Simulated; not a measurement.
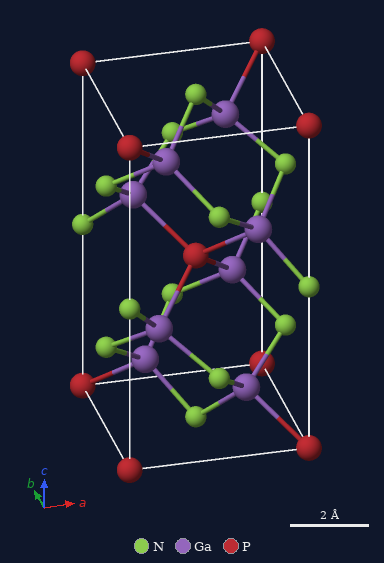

The crystal in a ball-and-stick representation, seen from a general direction. The conventional unit cell is drawn as a box.

Ga₄PN₃, space group I-42m (No. 121), a = 4.76 Å, b = 4.76 Å, c = 9.38 Å, α = 90.00°, β = 90.00°, γ = 90.00°.

Calculation details: difference of finished runs, DFT, r2SCAN, plane waves, PAW; plane waves up to 500 eV.

### What does the calculation say: metal or gapped?

A semiconductor at this level, with a gap of 1.12 eV.

The structure was taken from a structure type filled with these elements by a generator (whether the compound takes this form wasn't checked). Earlier steps of the study may have refined or changed the cell and positions. It was run through an electronic-structure code as a DFT input.
